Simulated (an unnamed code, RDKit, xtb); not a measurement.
**C5H4BFO: ranking a sample of isomers**

A sample of isomers of C5H4BFO is drawn. Aim: find which of them has the lowest free energy at 298.15 K, then its properties. The sample is small against all isomers, and the most stable one of this formula need not be in it.

The funnel: GFN2-xTB relaxations, single points with a density functional, relaxations at PBE0-D3(BJ)/def2-SVP, harmonic vibrations (at GFN2-xTB), and a last energy at a higher level. All values are calculated.

## 1. Candidates

Isomers were taken from a list of plausible structures; this is a sample, not all of them. That gives 10 candidates.

```csv
label,SMILES,spin
c072,O=CC1=C(F)C=CB1,singlet
c101,O=CC1=CC=C(F)B1,singlet
c263,O=CC1=CC(F)=CB1,singlet
c523,O=CC1=C(F)BC=C1,singlet
c678,O=CC1=CB(F)C=C1,singlet
c684,O=CC1=CBC=C1F,singlet
c685,O=CB1C=CC(F)=C1,singlet
c709,O=CB1C=CC=C1F,singlet
c739,O=CC1=CC=CB1F,singlet
c989,O=CC1=CBC(F)=C1,singlet
```

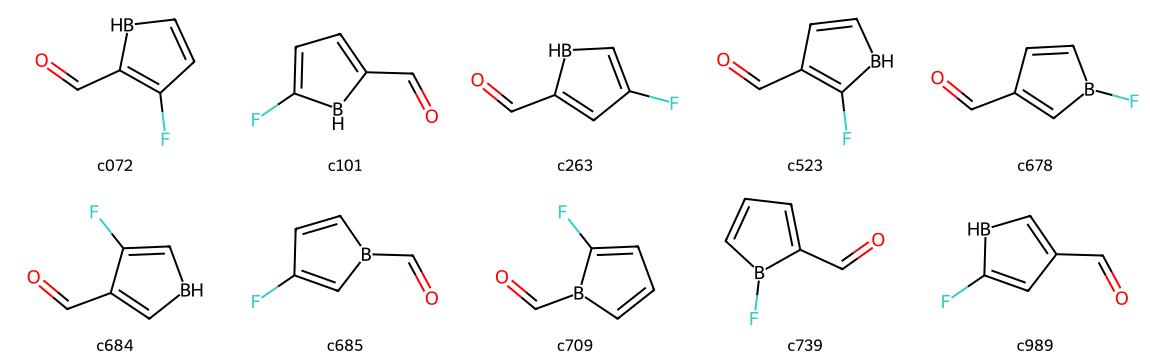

Structural formulas of the candidates.

Candidates are built by distance geometry, with a force field where one applies, in up to four conformers (letters a to d).

## 2. Cheap relaxation of all starts

All 18 starts are relaxed the same way. One of them, c739b (taken from a list of positional isomers, embedded by distance geometry and UFF), in full:

Contents of start.xyz:

```xyz
12
c739b
C      1.324872    -0.319517    -0.670545
C      0.244195     0.275878    -1.453715
C     -0.540387    -0.317120    -2.298168
C     -1.478811     0.603014    -2.908480
C     -1.317419     1.875368    -2.441762
B     -0.206770     1.756804    -1.382348
F      0.599360     2.895001    -0.932766
O      1.602585    -1.566005    -0.810207
H      1.902001     0.272391     0.023198
H     -0.535804    -1.351716    -2.584710
H     -2.230857     0.375141    -3.708103
H     -1.834378     2.724386    -2.795267
```

On the command line:

```
xtb start.xyz --gfn 2 --opt
```

The program printed, shortened:

```text
* xtb version 6.7.1
[...]
          :  # basis functions                  36          :
[...]
          :  # electrons                        40          :
[...]
          :  Hamiltonian                  GFN2-xTB          :
[...]
          :  net charge                          0          :
          :  unpaired electrons                  0          :
[...]
   *** convergence criteria satisfied after 13 iterations ***
[...]
   *** GEOMETRY OPTIMIZATION CONVERGED AFTER 11 ITERATIONS ***
[...]
   *** convergence criteria satisfied after 3 iterations ***
[...]
         ::                     SUMMARY                     ::
         :::::::::::::::::::::::::::::::::::::::::::::::::::::
         :: total energy             -22.724293066908 Eh    ::
         :: gradient norm              0.000867149260 Eh/a0 ::
         :: HOMO-LUMO gap              1.439634841314 eV    ::
         ::.................................................::
         :: SCC energy               -23.001149758659 Eh    ::
         :: -> isotropic ES            0.055927647851 Eh    ::
         :: -> anisotropic ES          0.001887617798 Eh    ::
         :: -> anisotropic XC          0.005856839297 Eh    ::
         :: -> dispersion             -0.008000525340 Eh    ::
         :: repulsion energy           0.276856691751 Eh    ::
         :: add. restraining           0.000000000000 Eh    ::
         :: total charge               0.000000000000 e     ::
         :::::::::::::::::::::::::::::::::::::::::::::::::::::
[...]
        20        2.0000           -0.3991759             -10.8621 (HOMO)
        21                         -0.3462703              -9.4225 (LUMO)
[...]
     #   Z          covCN         q      C6AA      α(0)
     1   6 C        2.762     0.207    23.598     7.955
     2   6 C        2.895    -0.107    30.700     9.084
     3   6 C        2.970     0.000    28.021     8.683
     4   6 C        2.960    -0.022    28.557     8.765
     5   6 C        2.847    -0.117    30.962     9.120
     6   5 B        2.604     0.391    16.307     6.849
     7   9 F        0.722    -0.221    11.464     3.998
     8   8 O        0.856    -0.339    20.506     6.071
     9   1 H        0.922     0.017     2.787     2.611
    10   1 H        0.926     0.077     2.012     2.218
    11   1 H        0.926     0.058     2.225     2.333
    12   1 H        0.926     0.057     2.240     2.340
[...]
     #   Z sym  total        # sym  WBO       # sym  WBO       # sym  WBO
 ---------------------------------------------------------------------------
     1   6 C    3.932 --     8 O    1.847     2 C    1.088     9 H    0.934
     2   6 C    3.970 --     3 C    1.730     1 C    1.088     6 B    0.961
     3   6 C    3.969 --     2 C    1.730     4 C    1.066    10 H    0.965
     4   6 C    3.984 --     5 C    1.846     3 C    1.066    11 H    0.968
     5   6 C    3.973 --     4 C    1.846     6 B    0.980    12 H    0.973
     6   5 B    3.254 --     7 F    1.161     5 C    0.980     2 C    0.961
     7   9 F    1.249 --     6 B    1.161
     8   8 O    2.075 --     1 C    1.847
     9   1 H    0.999 --     1 C    0.934
    10   1 H    0.994 --     3 C    0.965
    11   1 H    0.996 --     4 C    0.968
    12   1 H    0.997 --     5 C    0.973
 ---------------------------------------------------------------------------
[...]
molecular dipole:
                 x           y           z       tot (Debye)
 q only:       -0.900       0.672      -0.643
   full:       -0.955       0.795      -0.667       3.583
molecular quadrupole (traceless):
[...]
          | TOTAL ENERGY              -22.724293066908 Eh   |
          | GRADIENT NORM               0.000867149260 Eh/α |
          | HOMO-LUMO GAP               1.439634841314 eV   |
           -------------------------------------------------
[...]
```

## 3. The minima found

18 of the 18 relaxations converged. 18 distinct structures remain:

```csv
label,start,SMILES after,spin,energy (kcal/mol)
c739b,drawn,O=CC1=CC=CB1F,singlet,0.0
c739a,drawn,O=CC1=CC=CB1F,singlet,0.4
c678a,drawn,O=CC1=CB(F)C=C1,singlet,0.8
c678b,drawn,O=CC1=CB(F)C=C1,singlet,1.3
c072a,drawn,O=CC1=C(F)C=CB1,singlet,29.4
c263a,drawn,O=CC1=CC(F)=CB1,singlet,29.7
c263b,drawn,O=CC1=CC(F)=CB1,singlet,30.0
c684b,drawn,O=CC1=CBC=C1F,singlet,30.7
c072b,drawn,O=CC1=C(F)C=CB1,singlet,30.9
c101a,drawn,O=CC1=CC=C(F)B1,singlet,31.1
c101b,drawn,O=CC1=CC=C(F)B1,singlet,31.2
c523a,drawn,O=CC1=C(F)BC=C1,singlet,31.7
c684a,drawn,O=CC1=CBC=C1F,singlet,32.3
c989a,drawn,O=CC1=CBC(F)=C1,singlet,32.7
c989b,drawn,O=CC1=CBC(F)=C1,singlet,33.1
c523b,drawn,O=CC1=C(F)BC=C1,singlet,33.9
c709a,drawn,O=CB1C=CC=C1F,singlet,45.4
c685a,drawn,O=CB1C=CC(F)=C1,singlet,48.5
```

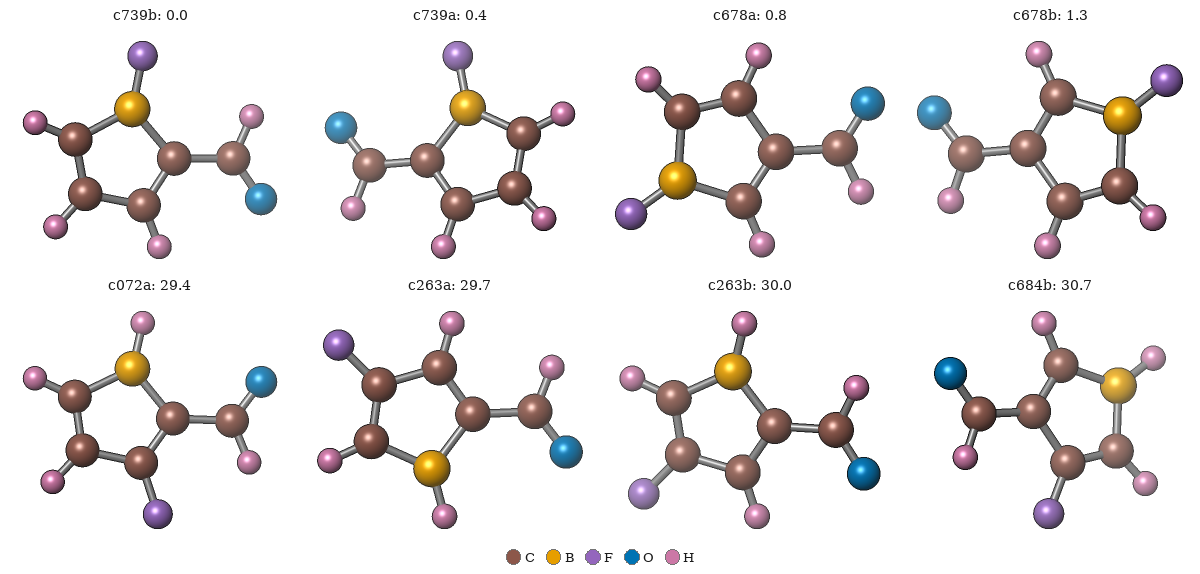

The 8 lowest minima that did not fall apart, with their GFN2-xTB energies in kcal/mol.

## 4. Single points on the low minima

A choice of the minima (the low ones first, few conformers of a pattern, up to a cap) and the lowest that fell apart get a single point at r2SCAN-D4/def2-SVP on the tight-binding geometry, and one at HF/STO-3G for comparison. The lowest singlets are also tried as triplets at the same geometry (label ending in t). The first, c739b:

Contents of input.yaml:

```yaml
basis:
  gaussian:
    orbitals: def2-SVP
crystal:
  periodic: [false, false, false]
  atoms:
    - {symbol: C, position_ang: [1.338997, -0.397822, -0.700447]}
    - {symbol: C, position_ang: [0.306646, 0.312122, -1.445867]}
    - {symbol: C, position_ang: [-0.542327, -0.298053, -2.306899]}
    - {symbol: C, position_ang: [-1.484097, 0.646785, -2.926361]}
    - {symbol: C, position_ang: [-1.292966, 1.903671, -2.499389]}
    - {symbol: B, position_ang: [-0.091998, 1.850187, -1.473241]}
    - {symbol: F, position_ang: [0.448300, 2.835233, -0.805415]}
    - {symbol: O, position_ang: [1.550014, -1.586021, -0.758341]}
    - {symbol: H, position_ang: [1.947569, 0.254801, -0.044677]}
    - {symbol: H, position_ang: [-0.545856, -1.352665, -2.529630]}
    - {symbol: H, position_ang: [-2.223920, 0.315923, -3.636903]}
    - {symbol: H, position_ang: [-1.881775, 2.739465, -2.835702]}
total_charge: 0
hamiltonian:
  xc: r2scan
  dispersion: d4
scf:
  lower_state_search: off
output: {orbitals: {seedname: orbitals}}
```

On the command line:

```
dft run input.yaml --threads 2 --pin off --max-ram 5220MiB --events-out events.jsonl --progress --plain --runs-dir runs
```

The program printed, shortened:

```text
Warning: RAYON_NUM_THREADS=2 ignored (pool sized by the plan → 2); use --threads N
Functional definition: r2SCAN
  name "r2SCAN"
[...]
1467 factors; their error is unknown
[...]
mean field -10676.42219440 eV, -392.3512789054 hartree, gradient 4.7e-6 eV, S^2 0.000000; 0 other end points of the search recorded, 0 dependent functions left out
reference -10676.42220385 eV, -392.3512792525 hartree; 28, 28 occupied and 104, 104 virtual orbitals, 1467 factors
Total energy: -10676.49952369 eV, -392.3541207041 hartree
Checks for a lower state left out: stability, starts, cluster_reference, orbital_swaps, neighbouring_geometries, increment
```

Wall time 1.6 s (2 threads of Intel Xeon 6975P-C (Granite Rapids), shared host); peak memory 0.18 GiB.

Relative energies in kcal/mol, each column from its lowest structure that stays in one piece:

```csv
label,SMILES,spin,GFN2-xTB,HF/STO-3G,r2SCAN-D4/def2-SVP
c739a,O=CC1=CC=CB1F,singlet,0.4,0.2,0.0
c678a,O=CC1=CB(F)C=C1,singlet,0.8,0.0,0.2
c739b,O=CC1=CC=CB1F,singlet,0.0,0.6,1.2
c678b,O=CC1=CB(F)C=C1,singlet,1.3,0.6,3.5
c678at,O=CC1=CB(F)C=C1,triplet,–,–,34.6
c739at,O=CC1=CC=CB1F,triplet,–,–,35.1
c072a,O=CC1=C(F)C=CB1,singlet,29.4,43.1,48.3
c263a,O=CC1=CC(F)=CB1,singlet,29.7,44.1,48.7
c072b,O=CC1=C(F)C=CB1,singlet,30.9,43.2,49.7
c263b,O=CC1=CC(F)=CB1,singlet,30.0,44.2,50.3
c684a,O=CC1=CBC=C1F,singlet,32.3,43.8,50.7
c684b,O=CC1=CBC=C1F,singlet,30.7,43.6,51.9
c101a,O=CC1=CC=C(F)B1,singlet,31.1,48.2,54.2
c523a,O=CC1=C(F)BC=C1,singlet,31.7,46.9,54.4
c101b,O=CC1=CC=C(F)B1,singlet,31.2,48.1,55.3
c989a,O=CC1=CBC(F)=C1,singlet,32.7,48.4,56.5
c523b,O=CC1=C(F)BC=C1,singlet,33.9,48.1,58.3
c989b,O=CC1=CBC(F)=C1,singlet,33.1,49.0,60.0
```

## 5. Relaxing the best candidates

3 candidates are relaxed at PBE0-D3(BJ)/def2-SVP (chosen among the lowest in one piece, one conformer a pattern, with other spins of them). The first, c739a:

Contents of input.yaml:

```yaml
crystal:
  periodic: [false, false, false]
  atoms:
    - {symbol: C, position_ang: [-1.795058, -1.276677, -0.236736]}
    - {symbol: C, position_ang: [-0.840204, -0.179197, -0.256587]}
    - {symbol: C, position_ang: [-0.694452, 0.657235, -1.308846]}
    - {symbol: C, position_ang: [0.335984, 1.679618, -1.077598]}
    - {symbol: C, position_ang: [0.905981, 1.557351, 0.129612]}
    - {symbol: B, position_ang: [0.214149, 0.320811, 0.834495]}
    - {symbol: F, position_ang: [0.462616, -0.160366, 2.018875]}
    - {symbol: O, position_ang: [-1.968331, -2.043839, 0.677574]}
    - {symbol: H, position_ang: [-2.387098, -1.366766, -1.172628]}
    - {symbol: H, position_ang: [-1.252963, 0.612261, -2.231206]}
    - {symbol: H, position_ang: [0.566938, 2.420701, -1.825670]}
    - {symbol: H, position_ang: [1.682339, 2.211452, 0.486462]}
basis:
  gaussian:
    orbitals: def2-SVP
total_charge: 0
hamiltonian:
  xc: {name: PBE0}
  dispersion: d3bj
scf:
  lower_state_search: "off"
relax:
  f_tol: 0.006
```

On the command line:

```
dft run input.yaml --threads 2 --pin off --max-ram 5220MiB --events-out events.jsonl --progress --plain --runs-dir runs
```

The program printed, shortened:

```text
Warning: RAYON_NUM_THREADS=2 ignored (pool sized by the plan → 2); use --threads N
[...]
Functional definition: PBE0
  name "PBE0"
[...]
1504 factors; integrals over basis functions are off by at most 2.3e-4 eV
[...]
mean field -10670.40129661 eV, -392.1300149925 hartree, gradient 2.8e-6 eV, S^2 0.000000; 0 other end points of the search recorded, 0 dependent functions left out
[...]
reference -10670.40132176 eV, -392.1300159169 hartree; 28, 28 occupied and 104, 104 virtual orbitals, 1504 factors
relax step   1: F+E_penalty+E_count = -10670.66012699 eV  Δ(F+E_penalty+E_count) = +0.000e0 eV  max|allowed force component| = 7.907e-1 eV/Å  Δτ_max = 0.0000 Å  (17 SCF iters, accepted)
[...]
relax step   5: F+E_penalty+E_count = -10670.70599940 eV  Δ(F+E_penalty+E_count) = +1.813e-3 eV  max|allowed force component| = 1.912e-1 eV/Å  Δτ_max = 0.0204 Å  (23 SCF iters, rejected (line search))
[...]
Atom 3 at     0.349983     1.691718    -1.072142 Å, force     0.001956     0.003254    -0.000624 eV/Å
Atom 4 at     0.925826     1.572774     0.139612 Å, force    -0.000651    -0.002853     0.002264 eV/Å
Atom 5 at     0.208345     0.330021     0.810080 Å, force    -0.002913    -0.003992     0.001124 eV/Å
Atom 6 at     0.446728    -0.160111     2.002212 Å, force     0.000947     0.002023    -0.001148 eV/Å
Atom 7 at    -1.960307    -2.053607     0.689799 Å, force    -0.000293     0.000541    -0.001473 eV/Å
Atom 8 at    -2.420606    -1.395375    -1.169952 Å, force     0.000057    -0.000349     0.003245 eV/Å
Atom 9 at    -1.268068     0.600625    -2.241889 Å, force     0.000762    -0.000173     0.000311 eV/Å
Atom 10 at     0.587751     2.444778    -1.829295 Å, force     0.000542     0.000644    -0.000317 eV/Å
Atom 11 at     1.713266     2.230697     0.509864 Å, force     0.001142     0.001716    -0.000160 eV/Å
Dipole moment:     0.219241     0.657786    -0.642142 e Å
Checks for a lower state left out: stability, starts, cluster_reference, orbital_swaps, neighbouring_geometries, increment
```

Run time: 14 s. Hardware: 2 threads of Intel Xeon 6975P-C (Granite Rapids), shared host; peak memory 0.33 GiB.

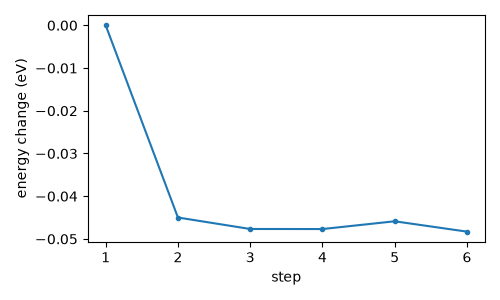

Energy along the run, all evaluated steps.

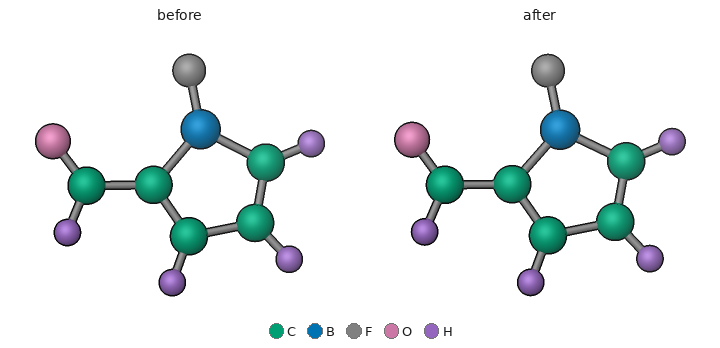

Before and after, at one scale.

After the run. Bond lengths: C1–C2 1.462 Å, C2–C3 1.353 Å, C3–C4 1.494 Å, C4–C5 1.347 Å, C2–B6 1.590 Å, C5–B6 1.584 Å, B6–F7 1.311 Å, C1–O8 1.208 Å, C1–H9 1.123 Å, C3–H10 1.096 Å, C4–H11 1.094 Å, C5–H12 1.091 Å. Some angles: C1–C2–C3 123.7°, C1–C2–B6 132.2°, C3–C2–B6 104.1°, C2–C1–O8 124.8°, C2–C3–C4 112.9°, C3–C4–C5 112.3°, C4–C5–B6 104.9°, C2–B6–C5 105.8°, C2–B6–F7 127.6°, C5–B6–F7 126.6°.

## 6. Ranking at PBE0-D3(BJ)/def2-SVP

```csv
label,spin,r2SCAN-D4/def2-SVP (kcal/mol),"PBE0-D3(BJ)/def2-SVP, relaxed (kcal/mol)",time
c678a,singlet,0.2,0.0,16 s
c739a,singlet,0.0,0.1,14 s
c678at,triplet,34.6,24.9,41 s
```

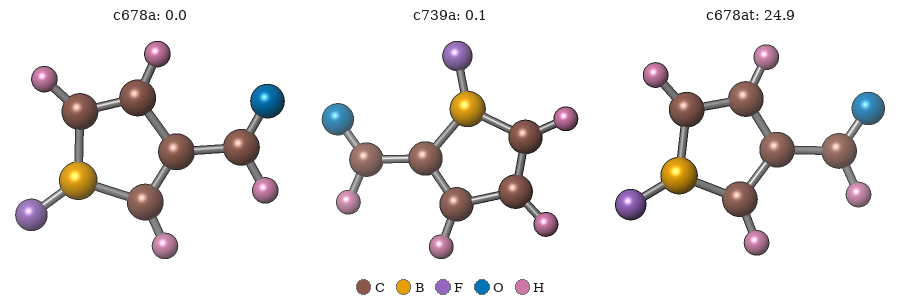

The relaxed structures, with energies at PBE0-D3(BJ)/def2-SVP in kcal/mol.

## 7. Are they minima? Harmonic frequencies

The lowest few in one piece go on as finalists. In this search the thermal terms come from GFN2-xTB at its own nearest minimum. The first, c678a:

Contents of start.xyz:

```xyz
12
c678a
C     -2.187191     0.057515    -1.429881
C     -0.797398     0.390957    -1.783220
C     -0.124415    -0.069029    -2.858167
C      1.273887     1.491781    -1.433379
C      0.036217     1.319533    -0.936415
B      1.310305     0.611839    -2.734885
F      2.314202     0.453356    -3.572032
O     -2.748744     0.495573    -0.455537
H     -2.698966    -0.642026    -2.137329
H     -0.548414    -0.752894    -3.596440
H      2.035314     2.123610    -0.974520
H     -0.387390     1.765370    -0.032361
```

On the command line:

```
xtb start.xyz --gfn 2 --ohess tight
```

The program printed, shortened:

```text
* xtb version 6.7.1
[...]
          :  # basis functions                  36          :
[...]
          :  # electrons                        40          :
[...]
          :  Hamiltonian                  GFN2-xTB          :
[...]
          :  net charge                          0          :
          :  unpaired electrons                  0          :
[...]
   *** convergence criteria satisfied after 13 iterations ***
[...]
   *** GEOMETRY OPTIMIZATION CONVERGED AFTER 8 ITERATIONS ***
[...]
   *** convergence criteria satisfied after 3 iterations ***
[...]
         ::                     SUMMARY                     ::
         :::::::::::::::::::::::::::::::::::::::::::::::::::::
         :: total energy             -22.723054269698 Eh    ::
         :: gradient norm              0.000139224119 Eh/a0 ::
         :: HOMO-LUMO gap              1.728947622753 eV    ::
         ::.................................................::
         :: SCC energy               -23.001363829247 Eh    ::
         :: -> isotropic ES            0.053796472891 Eh    ::
         :: -> anisotropic ES          0.002510036323 Eh    ::
         :: -> anisotropic XC          0.005702363330 Eh    ::
         :: -> dispersion             -0.008092398705 Eh    ::
         :: repulsion energy           0.278309559549 Eh    ::
         :: add. restraining           0.000000000000 Eh    ::
         :: total charge               0.000000000000 e     ::
         :::::::::::::::::::::::::::::::::::::::::::::::::::::
[...]
        20        2.0000           -0.4098368             -11.1522 (HOMO)
        21                         -0.3462990              -9.4233 (LUMO)
[...]
molecular dipole:
                 x           y           z       tot (Debye)
 q only:        0.517      -0.057      -0.395
   full:        0.487      -0.171      -0.543       1.904
molecular quadrupole (traceless):
[...]
          | TOTAL ENERGY              -22.723054269697 Eh   |
          | TOTAL ENTHALPY            -22.636741338113 Eh   |
          | TOTAL FREE ENERGY         -22.677199311762 Eh   |
          | GRADIENT NORM               0.000139173576 Eh/α |
[...]
```

## 8. Zero-point energy and free-energy terms

As xtb prints them, at 298.15 K, with its own treatment of low modes:

```csv
label,SMILES,spin,lowest mode (cm⁻¹),zero-point (kcal/mol),G − E (kcal/mol)
c678a,O=CC1=CB(F)C=C1,singlet,62,48.9,28.8
c739a,O=CC1=CC=CB1F,singlet,72,48.9,28.7
c678at,O=CC1=CB(F)C=C1,triplet,77i,46.9,27.0
```

c678at keeps an imaginary mode, so the thermal terms were not taken at a true minimum.

## 9. Last filter: a higher level

Each finalist gets a single point at CCSD(T)/def2-SVP.

c678a, CCSD(T)/def2-SVP:

Contents of input.yaml:

```yaml
crystal:
  periodic: [false, false, false]
  atoms:
    - {symbol: C, position_ang: [-2.187191, 0.057515, -1.429881]}
    - {symbol: C, position_ang: [-0.797398, 0.390957, -1.783220]}
    - {symbol: C, position_ang: [-0.124415, -0.069029, -2.858167]}
    - {symbol: C, position_ang: [1.273887, 1.491781, -1.433379]}
    - {symbol: C, position_ang: [0.036217, 1.319533, -0.936415]}
    - {symbol: B, position_ang: [1.310305, 0.611839, -2.734885]}
    - {symbol: F, position_ang: [2.314202, 0.453356, -3.572032]}
    - {symbol: O, position_ang: [-2.748744, 0.495573, -0.455537]}
    - {symbol: H, position_ang: [-2.698966, -0.642026, -2.137329]}
    - {symbol: H, position_ang: [-0.548414, -0.752894, -3.596440]}
    - {symbol: H, position_ang: [2.035314, 2.123610, -0.974520]}
    - {symbol: H, position_ang: [-0.387390, 1.765370, -0.032361]}
basis:
  gaussian: {orbitals: def2-SVP}
correlation: {method: ccsd_t, frozen_orbitals: {B: 1, C: 1, O: 1, F: 1, H: 0}}
```

On the command line:

```
dft run input.yaml --threads 2 --pin off --max-ram 5220MiB --events-out events.jsonl --progress --plain --runs-dir runs
```

The program printed, shortened:

```text
Warning: RAYON_NUM_THREADS=2 ignored (pool sized by the plan → 2); use --threads N
Functional definition: HF
  name "HF"
[...]
1334 factors; integrals over basis functions are off by at most 1.1e-3 eV
[...]
mean field -10622.57605522 eV, -390.3724697885 hartree, gradient 2.2e-6 eV, S^2 0.000000; 2 other end points of the search recorded, 0 dependent functions left out; unrestricted orbitals would lower it
8 core orbitals not correlated: weight in the atoms' cores, before any rotation towards them, 1.000 or more for the frozen orbitals, at most 0.000 for the correlated occupied ones
reference -10622.57605522 eV, -390.3724697885 hartree; 20, 20 occupied and 104, 104 virtual orbitals, 1334 factors
second order -29.13815922 eV of doubles, -0.00000000 eV of singles
cycle   1  -29.28299365 eV  change   -1.4e-1 eV  update   1.4e-1
[...]
cycle  12  -30.31606556 eV  change   -2.7e-5 eV  update   1.4e-5
perturbative correction -1.13329686 eV, -0.0416478913 hartree
Total energy: -10654.02541763 eV, -391.5282125400 hartree
```

Run time: 18 s. Hardware: 2 threads of Intel Xeon 6975P-C (Granite Rapids), shared host; peak memory 1 GiB.

(Continued in part 2 of 2.)
